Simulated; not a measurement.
## Geometry relaxation, with input and output: Ge (part 1 of 2)

The run: geometry relaxation of Ge (slab, 4 atoms in the cell). Method and program: DFT PBE+D3(BJ), scalar-relativistic, plane waves, PAW, PAW set soft_1, no spin polarisation.

The input holds or restrains some coordinates. Forces given for the steps count only the free coordinates. Figures and captions count atoms from 1; the log counts them from 0 in places.

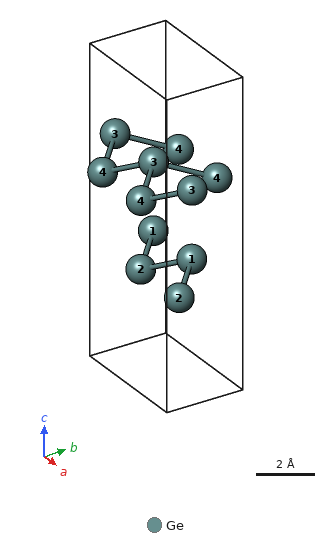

The structure as given in the input (ball-and-stick view of the 2 × 1 repeat of the cell, with the vacuum cut short, seen slightly off an axis; atoms are numbered from 1 in the order of the input). An atom can appear more than once, as a periodic image.

Input
```yaml
crystal:
  lattice:
    - [4.022689546, 0.0, 0.0]
    - [-2.011344773, 3.4837513384, 0.0]
    - [0.0, 0.0, 18.8685220369]
  atoms:
    - { symbol: Ge, position: [0.3333333333, 0.6666666667, 0.2792867871] }
    - { symbol: Ge, position: [0.6666666667, 0.3333333333, 0.2384924474] }
    - { symbol: Ge, position: [0.0, 1.3333333333, 0.4598076871] }
    - { symbol: Ge, position: [0.3333333333, 1.0, 0.4190109841] }
basis:
  ecutwfc: 420
kpoints:
  mp_grid: { grid: [9, 9, 1] }
hamiltonian:
  xc: pbe
  pseudopotentials: { kind: paw, paw: { folder: soft_1 } }
  dispersion: d3bj
scf:
  occupations: { method: gaussian, width: 0.1 }
output:
  forces: true
  eigenvalues: true
  write_density: true
  write_potential: true
  elf: true
  volumetric_format: npy
relax:
  adjacent_minimum: "off"
  f_tol: 0.003
  max_steps: 20
  constraints: [{ site: 1 }, { sites: [0, 2, 3], fix: xy }]
efield:
  axis: 3
  dipole_correction: true
  ramp_width: 0.04
```

Run as:
```bash
dft run input.yaml --threads 1 --pin off --max-ram 3072MiB --backend cpu --events-out ev --progress --plain --runs-dir out
```

Log
```
Engine: dft, aarch64-unknown-linux-gnu
Pseudopotentials: kind: paw
Pseudopotential: Ge, paw, valence charge 14, recommended cutoff 420 eV (normal), [file]
Functional definition: PBE
  parameter kappa = 0.804
  parameter beta = 0.06672455060314922
  exchange = pbe_x(kappa = kappa, mu = beta*pi^2/3)
  correlation = pbe_c(beta = beta)
Crystal: 4 atoms, lattice volume = 264.424 Å³
Basis set: ecut = 420 eV, 5223 PW (Γ), exchange–correlation on 54×54×256 points (8 copies of the dense FFT grid, shifted against one another)
Bands: 34, of which v1, the nominal top of the filled ones, is band 28 counted from 1 (27 counted from 0)
Symmetry: 1 space group operations
k-points: 41 of 81 (time reversal used)
Non-local potential: Ge, projectors of the file, l = 0: 2, l = 1: 2, l = 2: 3, l = 3: 1
PAW form: soft (Blöchl's): semilocal exchange-correlation on the pseudo side does not see the compensation charge
PAW one-centre angular grid: Ge, 590 points (default); XC on 64 Gauss nodes
Initial density: superposition of atomic densities (neutral atoms: chi_scale 0, normalization atom)
Initial wavefunctions: pseudopotential atomic-orbital guess
Functional: x = pbe(κ = 0.804, μ = 0.2195149727645171), c = pbe(β = 0.06672455060314922)
iter 1 solved again at ethr=1.65e-3 eV; its pass at ethr=3.10e-3 eV (dr2=9.25e-1 eV) is discarded
SCF iter   1: F=—  HF=-17179.372158 eV  |F-HF|=—  |Δ(HF+E_count)|=         —  Δρ=1.79e-2  dr2=9.32e-1  ethr=1.65e-3  p=-0.000 e·Å  D=-1.05e-7 V/Å  ΔV_dip=0.00 eV  dr2_dipole=1.93e-9  V_vac-E_F(+/−)=5.72/5.72 eV  ⟨swp⟩=1.0  Hψ=7687  notcnv=0
efield: sawtooth ramp at fractional position 0.8292 (placed from the atoms, in the widest stretch of the axis that holds none; the zero of the levels goes with the place), width 0.0400; the density the first Hamiltonian is built on has a dipole p = -0.000 e·Å; the dipole correction subtracts the counter field D = -1.05e-7 V/Å, which shifts the + side's vacuum level by +0.00 eV against the − side's; the planar-averaged density in the ramp window peaks in size at 1.0e-7 e/Å³
preconditioner: auto → LDOS  [insulator: Δε(μ)=0.207 eV  Ē_g=21.961 eV  σ=0.100 eV  W_gap=0.85  n_scr=54 (ndim 8)  ℏωp=17.1 eV  f_vac=0.584  D(μ)=0.33/eV (n_scr^D=2)  ε∞_Penn≈1.6  β→1.0]
SCF iter   2: F=—  HF=-17179.226110 eV  |F-HF|=—  |Δ(HF+E_count)|=   1.46e-1  Δρ=4.55e-3  dr2=1.10e-1  ethr=1.65e-3  p=-0.000 e·Å  D=-1.26e-4 V/Å  ΔV_dip=0.00 eV  dr2_dipole=1.72e-6  V_vac-E_F(+/−)=4.36/4.35 eV  ⟨swp⟩=3.7  Hψ=3224  notcnv=0  defer=39
SCF iter   3: F=—  HF=-17179.205635 eV  |F-HF|=—  |Δ(HF+E_count)|=   2.05e-2  Δρ=1.59e-3  dr2=2.95e-2  ethr=1.97e-4  p=-0.000 e·Å  D=-9.42e-5 V/Å  ΔV_dip=0.00 eV  dr2_dipole=9.51e-6  V_vac-E_F(+/−)=4.70/4.70 eV  ⟨swp⟩=3.6  Hψ=2848  notcnv=0  defer=61
SCF iter   4: F=—  HF=-17179.199715 eV  |F-HF|=—  |Δ(HF+E_count)|=   5.92e-3  Δρ=4.83e-4  dr2=1.11e-3  ethr=5.26e-5  p=0.000 e·Å  D=1.06e-4 V/Å  ΔV_dip=-0.00 eV  dr2_dipole=8.24e-7  V_vac-E_F(+/−)=4.61/4.61 eV  ⟨swp⟩=2.0  Hψ=1646  notcnv=0  defer=60
SCF iter   5: F=—  HF=-17179.199325 eV  |F-HF|=—  |Δ(HF+E_count)|=   3.91e-4  Δρ=7.60e-5  dr2=2.77e-5  ethr=1.98e-6  p=0.000 e·Å  D=4.85e-6 V/Å  ΔV_dip=-0.00 eV  dr2_dipole=4.70e-9  V_vac-E_F(+/−)=4.60/4.60 eV  ⟨swp⟩=3.0  Hψ=2534  notcnv=0  defer=60
SCF iter   6: F=—  HF=-17179.199294 eV  |F-HF|=—  |Δ(HF+E_count)|=   3.05e-5  Δρ=2.12e-5  dr2=1.49e-6  ethr=4.94e-8  p=0.000 e·Å  D=3.77e-6 V/Å  ΔV_dip=-0.00 eV  dr2_dipole=2.69e-9  V_vac-E_F(+/−)=4.59/4.59 eV  ⟨swp⟩=2.0  Hψ=1708  notcnv=0  defer=60
SCF iter   7: F=—  HF=-17179.199295 eV  |F-HF|=—  |Δ(HF+E_count)|=   8.42e-7  Δρ=7.08e-6  dr2=2.23e-7  ethr=4.02e-10  p=-0.000 e·Å  D=-4.74e-6 V/Å  ΔV_dip=0.00 eV  dr2_dipole=1.40e-9  V_vac-E_F(+/−)=4.59/4.59 eV  ⟨swp⟩=17.9  Hψ=13874  notcnv=0
iter 8 did not close the SCF: its close was put off until two iterations running show no level that it waits for move by more than its bar (scf_convergence_deferred on its scf_iter line)
SCF iter   8: F=-17179.199295 eV  HF=-17179.199295 eV  |F-HF|=4.07e-8  |Δ(HF+E_count)|=   3.58e-8  Δρ=1.81e-6  dr2=8.44e-9  ethr=3.99e-10  p=-0.000 e·Å  D=-2.45e-6 V/Å  ΔV_dip=0.00 eV  dr2_dipole=1.34e-11  V_vac-E_F(+/−)=4.59/4.59 eV  ⟨swp⟩=11.3  Hψ=11213  notcnv=0
SCF iter   9: F=-17179.199295 eV  HF=-17179.199295 eV  |F-HF|=1.96e-9  |Δ(HF+E_count)|=   4.06e-8  Δρ=5.33e-7  dr2=8.97e-10  ethr=1.51e-11  p=-0.000 e·Å  D=-1.89e-6 V/Å  ΔV_dip=0.00 eV  dr2_dipole=1.44e-14  V_vac-E_F(+/−)=4.59/4.59 eV  ⟨swp⟩=7.3  Hψ=8912  notcnv=0
SCF 1 converged in 9 iterations: F = -17179.199295 eV  dr2 = 8.97e-10
  greatest PAW one-centre occupation: 0.998 electrons in one spin orbital (limit 2), on the Ge atom at site 2 (counted from 0), in its partial waves of l = 2
relax step   1: F+E_penalty+E_count = -17179.19929515 eV  Δ(F+E_penalty+E_count) = +0.000e0 eV  max|allowed force component| = 1.279e-1 eV/Å  Δτ_max = 0.0000 Å  (9 SCF iters, dr2 threshold 2.25e-7 eV, accepted)
Initial density: handed on by an earlier stage of this run
Initial wavefunctions: those handed on with the density
iter 1 solved again at ethr=1.11e-4 eV; its pass at ethr=3.10e-3 eV (dr2=6.20e-2 eV) is discarded
SCF iter   1: F=—  HF=-17179.230629 eV  |F-HF|=—  |Δ(HF+E_count)|=         —  Δρ=5.22e-3  dr2=6.47e-2  ethr=1.11e-4  p=-0.000 e·Å  D=-2.39e-7 V/Å  ΔV_dip=0.00 eV  dr2_dipole=5.70e-3  V_vac-E_F(+/−)=4.55/4.55 eV  ⟨swp⟩=1.0  Hψ=5393  notcnv=0  defer=54
efield: sawtooth ramp at fractional position 0.8292 (handed on by an earlier solve), width 0.0400; the density the first Hamiltonian is built on has a dipole p = -0.000 e·Å; the dipole correction subtracts the counter field D = -2.39e-7 V/Å, which shifts the + side's vacuum level by +0.00 eV against the − side's; the planar-averaged density in the ramp window peaks in size at 1.2e-6 e/Å³
preconditioner: auto → LDOS  [metal: Δε(μ)=0.095 eV  Ē_g=22.003 eV  σ=0.100 eV  W_gap=0.49  n_scr=54 (ndim 8)  ℏωp=17.1 eV  f_vac=0.607  D(μ)=0.57/eV (n_scr^D=2)  β→1.0]
SCF iter   2: F=—  HF=-17179.242452 eV  |F-HF|=—  |Δ(HF+E_count)|=   1.18e-2  Δρ=2.82e-3  dr2=1.12e-1  ethr=1.11e-4  p=0.014 e·Å  D=9.46e-3 V/Å  ΔV_dip=-0.18 eV  dr2_dipole=1.83e-2  V_vac-E_F(+/−)=4.40/4.58 eV  ⟨swp⟩=2.9  Hψ=2744  notcnv=0  defer=54
SCF iter   3: F=—  HF=-17179.223276 eV  |F-HF|=—  |Δ(HF+E_count)|=   1.92e-2  Δρ=5.51e-4  dr2=2.11e-3  ethr=1.11e-4  p=-0.000 e·Å  D=-8.51e-5 V/Å  ΔV_dip=0.00 eV  dr2_dipole=2.38e-4  V_vac-E_F(+/−)=4.57/4.57 eV  ⟨swp⟩=2.5  Hψ=2049  notcnv=0  defer=54
SCF iter   4: F=—  HF=-17179.223235 eV  |F-HF|=—  |Δ(HF+E_count)|=   4.17e-5  Δρ=1.10e-4  dr2=4.88e-5  ethr=3.78e-6  p=0.000 e·Å  D=5.22e-5 V/Å  ΔV_dip=-0.00 eV  dr2_dipole=3.89e-6  V_vac-E_F(+/−)=4.56/4.57 eV  ⟨swp⟩=2.0  Hψ=1636  notcnv=0  defer=54
SCF iter   5: F=—  HF=-17179.223205 eV  |F-HF|=—  |Δ(HF+E_count)|=   2.99e-5  Δρ=4.03e-5  dr2=9.66e-6  ethr=8.72e-8  p=0.000 e·Å  D=2.87e-4 V/Å  ΔV_dip=-0.01 eV  dr2_dipole=9.90e-7  V_vac-E_F(+/−)=4.56/4.57 eV  ⟨swp⟩=2.0  Hψ=2451  notcnv=0  defer=59
SCF iter   6: F=—  HF=-17179.223204 eV  |F-HF|=—  |Δ(HF+E_count)|=   1.27e-6  Δρ=1.20e-5  dr2=1.17e-6  ethr=1.73e-8  p=0.000 e·Å  D=1.42e-4 V/Å  ΔV_dip=-0.00 eV  dr2_dipole=2.55e-7  V_vac-E_F(+/−)=4.57/4.57 eV  ⟨swp⟩=2.0  Hψ=2353  notcnv=0  defer=59
SCF iter   7: F=-17179.223204 eV  HF=-17179.223204 eV  |F-HF|=1.45e-8  |Δ(HF+E_count)|=   1.74e-8  Δρ=3.06e-6  dr2=3.38e-8  ethr=1.83e-9  p=0.000 e·Å  D=1.50e-4 V/Å  ΔV_dip=-0.00 eV  dr2_dipole=3.75e-9  V_vac-E_F(+/−)=4.57/4.57 eV  ⟨swp⟩=16.3  Hψ=10612  notcnv=0
SCF 2 converged in 7 iterations: F = -17179.223204 eV  dr2 = 3.38e-8
  greatest PAW one-centre occupation: 0.998 electrons in one spin orbital (limit 2), on the Ge atom at site 1 (counted from 0), in its partial waves of l = 2
relax step   2: F+E_penalty+E_count = -17179.22320357 eV  Δ(F+E_penalty+E_count) = -2.391e-2 eV  max|allowed force component| = 2.839e-1 eV/Å  Δτ_max = 0.1568 Å  (7 SCF iters, dr2 threshold 1.02e-6 eV, accepted)
SCF iter   1: F=—  HF=-17179.258605 eV  |F-HF|=—  |Δ(HF+E_count)|=         —  Δρ=4.19e-3  dr2=4.11e-2  ethr=6.74e-4  p=0.000 e·Å  D=1.49e-4 V/Å  ΔV_dip=-0.00 eV  dr2_dipole=3.15e-3  V_vac-E_F(+/−)=4.51/4.52 eV  ⟨swp⟩=3.8  Hψ=3453  notcnv=0  defer=52
efield: sawtooth ramp at fractional position 0.8292 (handed on by an earlier solve), width 0.0400; the density the first Hamiltonian is built on has a dipole p = 0.000 e·Å; the dipole correction subtracts the counter field D = 1.49e-4 V/Å, which shifts the + side's vacuum level by -0.00 eV against the − side's; the planar-averaged density in the ramp window peaks in size at 2.5e-7 e/Å³
preconditioner: auto → LDOS  [insulator: Δε(μ)=0.211 eV  Ē_g=22.026 eV  σ=0.100 eV  W_gap=0.56  n_scr=54 (ndim 8)  ℏωp=17.1 eV  f_vac=0.613  D(μ)=0.84/eV (n_scr^D=4)  ε∞_Penn≈1.6  β→1.0]
SCF iter   2: F=—  HF=-17179.260697 eV  |F-HF|=—  |Δ(HF+E_count)|=   2.09e-3  Δρ=1.88e-3  dr2=3.81e-2  ethr=7.34e-5  p=0.007 e·Å  D=4.82e-3 V/Å  ΔV_dip=-0.09 eV  dr2_dipole=4.86e-3  V_vac-E_F(+/−)=4.44/4.53 eV  ⟨swp⟩=2.1  Hψ=3061  notcnv=0  defer=61
SCF iter   3: F=—  HF=-17179.253668 eV  |F-HF|=—  |Δ(HF+E_count)|=   7.03e-3  Δρ=3.60e-4  dr2=9.29e-4  ethr=6.81e-5  p=0.001 e·Å  D=4.81e-4 V/Å  ΔV_dip=-0.01 eV  dr2_dipole=8.51e-6  V_vac-E_F(+/−)=4.52/4.53 eV  ⟨swp⟩=2.1  Hψ=1858  notcnv=0  defer=61
SCF iter   4: F=—  HF=-17179.253597 eV  |F-HF|=—  |Δ(HF+E_count)|=   7.14e-5  Δρ=8.44e-5  dr2=8.63e-5  ethr=1.66e-6  p=-0.000 e·Å  D=-2.45e-5 V/Å  ΔV_dip=0.00 eV  dr2_dipole=2.54e-5  V_vac-E_F(+/−)=4.52/4.52 eV  ⟨swp⟩=2.0  Hψ=1691  notcnv=0  defer=61
iter 5 did not close the SCF: its close was put off until two iterations running show no level that it waits for move by more than its bar (scf_convergence_deferred on its scf_iter line)
SCF iter   5: F=-17179.253591 eV  HF=-17179.253592 eV  |F-HF|=7.66e-7  |Δ(HF+E_count)|=   5.16e-6  Δρ=2.46e-5  dr2=2.50e-6  ethr=9.00e-9  p=0.000 e·Å  D=2.07e-4 V/Å  ΔV_dip=-0.00 eV  dr2_dipole=3.48e-7  V_vac-E_F(+/−)=4.52/4.52 eV  ⟨swp⟩=16.5  Hψ=12645  notcnv=0
SCF iter   6: F=-17179.253593 eV  HF=-17179.253593 eV  |F-HF|=5.83e-8  |Δ(HF+E_count)|=   9.49e-7  Δρ=6.90e-6  dr2=2.50e-7  ethr=4.47e-9  p=0.000 e·Å  D=1.39e-4 V/Å  ΔV_dip=-0.00 eV  dr2_dipole=3.32e-8  V_vac-E_F(+/−)=4.52/4.52 eV  ⟨swp⟩=10.3  Hψ=10506  notcnv=0
SCF 3 converged in 6 iterations: F = -17179.253593 eV  dr2 = 2.50e-7
relax step   3: F+E_penalty+E_count = -17179.25359267 eV  Δ(F+E_penalty+E_count) = -3.039e-2 eV  max|allowed force component| = 2.174e-1 eV/Å  Δτ_max = 0.1280 Å  (6 SCF iters, dr2 threshold 5.04e-6 eV, accepted)
SCF iter   1: F=—  HF=-17179.235800 eV  |F-HF|=—  |Δ(HF+E_count)|=         —  Δρ=5.11e-3  dr2=6.64e-2  ethr=8.37e-4  p=0.000 e·Å  D=1.36e-4 V/Å  ΔV_dip=-0.00 eV  dr2_dipole=9.69e-4  V_vac-E_F(+/−)=4.59/4.59 eV  ⟨swp⟩=4.0  Hψ=4527  notcnv=0  defer=50
efield: sawtooth ramp at fractional position 0.8292 (handed on by an earlier solve), width 0.0400; the density the first Hamiltonian is built on has a dipole p = 0.000 e·Å; the dipole correction subtracts the counter field D = 1.36e-4 V/Å, which shifts the + side's vacuum level by -0.00 eV against the − side's; the planar-averaged density in the ramp window peaks in size at 2.2e-6 e/Å³
preconditioner: auto → LDOS  [insulator: Δε(μ)=0.096 eV  Ē_g=21.955 eV  σ=0.100 eV  W_gap=0.50  n_scr=54 (ndim 8)  ℏωp=17.1 eV  f_vac=0.613  D(μ)=0.98/eV (n_scr^D=4)  ε∞_Penn≈1.6  β→1.0]
SCF iter   2: F=—  HF=-17179.238222 eV  |F-HF|=—  |Δ(HF+E_count)|=   2.42e-3  Δρ=2.46e-3  dr2=5.79e-2  ethr=1.19e-4  p=-0.004 e·Å  D=-2.81e-3 V/Å  ΔV_dip=0.05 eV  dr2_dipole=9.00e-4  V_vac-E_F(+/−)=4.53/4.47 eV  ⟨swp⟩=2.8  Hψ=2978  notcnv=0  defer=62
SCF iter   3: F=—  HF=-17179.225649 eV  |F-HF|=—  |Δ(HF+E_count)|=   1.26e-2  Δρ=5.01e-4  dr2=2.03e-3  ethr=1.03e-4  p=-0.001 e·Å  D=-7.58e-4 V/Å  ΔV_dip=0.01 eV  dr2_dipole=1.20e-6  V_vac-E_F(+/−)=4.56/4.55 eV  ⟨swp⟩=2.0  Hψ=1848  notcnv=0  defer=62
SCF iter   4: F=—  HF=-17179.225355 eV  |F-HF|=—  |Δ(HF+E_count)|=   2.94e-4  Δρ=1.04e-4  dr2=4.42e-5  ethr=3.63e-6  p=-0.001 e·Å  D=-5.80e-4 V/Å  ΔV_dip=0.01 eV  dr2_dipole=6.78e-6  V_vac-E_F(+/−)=4.55/4.54 eV  ⟨swp⟩=3.0  Hψ=2503  notcnv=0  defer=62
SCF iter   5: F=-17179.225356 eV  HF=-17179.225355 eV  |F-HF|=1.23e-6  |Δ(HF+E_count)|=   4.22e-8  Δρ=3.08e-5  dr2=1.91e-6  ethr=4.95e-8  p=-0.001 e·Å  D=-7.05e-4 V/Å  ΔV_dip=0.01 eV  dr2_dipole=5.80e-8  V_vac-E_F(+/−)=4.55/4.54 eV  ⟨swp⟩=17.8  Hψ=15096  notcnv=0
SCF 4 converged in 5 iterations: F = -17179.225356 eV  dr2 = 1.91e-6
relax step   4: F+E_penalty+E_count = -17179.22535639 eV  Δ(F+E_penalty+E_count) = +2.824e-2 eV  max|allowed force component| = 5.387e-1 eV/Å  Δτ_max = 0.1319 Å  (5 SCF iters, dr2 threshold 2.77e-5 eV, rejected (line search))
SCF iter   1: F=—  HF=-17179.268741 eV  |F-HF|=—  |Δ(HF+E_count)|=         —  Δρ=3.52e-3  dr2=3.33e-2  ethr=5.08e-4  p=-0.001 e·Å  D=-7.02e-4 V/Å  ΔV_dip=0.01 eV  dr2_dipole=1.79e-4  V_vac-E_F(+/−)=4.53/4.52 eV  ⟨swp⟩=3.8  Hψ=3172  notcnv=0  defer=62
efield: sawtooth ramp at fractional position 0.8292 (handed on by an earlier solve), width 0.0400; the density the first Hamiltonian is built on has a dipole p = -0.001 e·Å; the dipole correction subtracts the counter field D = -7.02e-4 V/Å, which shifts the + side's vacuum level by +0.01 eV against the − side's; the planar-averaged density in the ramp window peaks in size at 8.4e-7 e/Å³
preconditioner: auto → LDOS  [metal: Δε(μ)=0.025 eV  Ē_g=21.966 eV  σ=0.100 eV  W_gap=0.14  n_scr=54 (ndim 8)  ℏωp=17.1 eV  f_vac=0.611  D(μ)=1.14/eV (n_scr^D=4)  β→1.0]
SCF iter   2: F=—  HF=-17179.269096 eV  |F-HF|=—  |Δ(HF+E_count)|=   3.54e-4  Δρ=1.71e-3  dr2=2.53e-2  ethr=5.94e-5  p=0.001 e·Å  D=6.00e-4 V/Å  ΔV_dip=-0.01 eV  dr2_dipole=6.89e-5  V_vac-E_F(+/−)=4.56/4.57 eV  ⟨swp⟩=2.0  Hψ=3055  notcnv=0  defer=62
SCF iter   3: F=—  HF=-17179.263475 eV  |F-HF|=—  |Δ(HF+E_count)|=   5.62e-3  Δρ=3.10e-4  dr2=5.88e-4  ethr=4.51e-5  p=0.000 e·Å  D=1.22e-4 V/Å  ΔV_dip=-0.00 eV  dr2_dipole=1.85e-7  V_vac-E_F(+/−)=4.53/4.53 eV  ⟨swp⟩=2.0  Hψ=1806  notcnv=0  defer=62
SCF iter   4: F=—  HF=-17179.263417 eV  |F-HF|=—  |Δ(HF+E_count)|=   5.82e-5  Δρ=5.36e-5  dr2=8.50e-6  ethr=1.05e-6  p=0.000 e·Å  D=6.85e-5 V/Å  ΔV_dip=-0.00 eV  dr2_dipole=1.83e-7  V_vac-E_F(+/−)=4.54/4.54 eV  ⟨swp⟩=2.1  Hψ=1702  notcnv=0  defer=62
SCF iter   5: F=—  HF=-17179.263351 eV  |F-HF|=—  |Δ(HF+E_count)|=   6.53e-5  Δρ=1.53e-5  dr2=5.92e-7  ethr=1.52e-8  p=0.000 e·Å  D=9.41e-5 V/Å  ΔV_dip=-0.00 eV  dr2_dipole=3.00e-9  V_vac-E_F(+/−)=4.54/4.54 eV  ⟨swp⟩=3.0  Hψ=2778  notcnv=0  defer=62
iter 6 did not close the SCF: its close was put off until two iterations running show no level that it waits for move by more than its bar (scf_convergence_deferred on its scf_iter line)
SCF iter   6: F=-17179.263352 eV  HF=-17179.263352 eV  |F-HF|=8.52e-8  |Δ(HF+E_count)|=   8.15e-7  Δρ=3.81e-6  dr2=4.09e-8  ethr=1.79e-10  p=0.000 e·Å  D=9.22e-5 V/Å  ΔV_dip=-0.00 eV  dr2_dipole=3.04e-11  V_vac-E_F(+/−)=4.54/4.54 eV  ⟨swp⟩=16.7  Hψ=11109  notcnv=0
iter 7 did not close the SCF: its close was put off until two iterations running show no level that it waits for move by more than its bar (scf_convergence_deferred on its scf_iter line)
SCF iter   7: F=-17179.263352 eV  HF=-17179.263352 eV  |F-HF|=5.83e-9  |Δ(HF+E_count)|=   9.52e-8  Δρ=1.48e-6  dr2=6.57e-9  ethr=7.31e-11  p=0.000 e·Å  D=9.29e-5 V/Å  ΔV_dip=-0.00 eV  dr2_dipole=4.14e-13  V_vac-E_F(+/−)=4.54/4.54 eV  ⟨swp⟩=8.4  Hψ=9417  notcnv=0
SCF iter   8: F=-17179.263352 eV  HF=-17179.263352 eV  |F-HF|=2.49e-9  |Δ(HF+E_count)|=   9.18e-9  Δρ=4.43e-7  dr2=5.56e-10  ethr=1.17e-11  p=0.000 e·Å  D=9.31e-5 V/Å  ΔV_dip=-0.00 eV  dr2_dipole=2.96e-13  V_vac-E_F(+/−)=4.54/4.54 eV  ⟨swp⟩=6.8  Hψ=8512  notcnv=0
SCF 5 converged in 8 iterations: F = -17179.263352 eV  dr2 = 5.56e-10
relax step   5: F+E_penalty+E_count = -17179.26335228 eV  Δ(F+E_penalty+E_count) = -9.760e-3 eV  max|allowed force component| = 3.909e-2 eV/Å  Δτ_max = 0.0575 Å  (8 SCF iters, accepted)
```

Cost: the PBE+D3(BJ) relaxation behind this (4 atoms in its input) needed 3.9 min of wall time on one thread of Arm Neoverse V2, with a peak memory of 0.58 GiB. The host was shared, and the program was a development build.
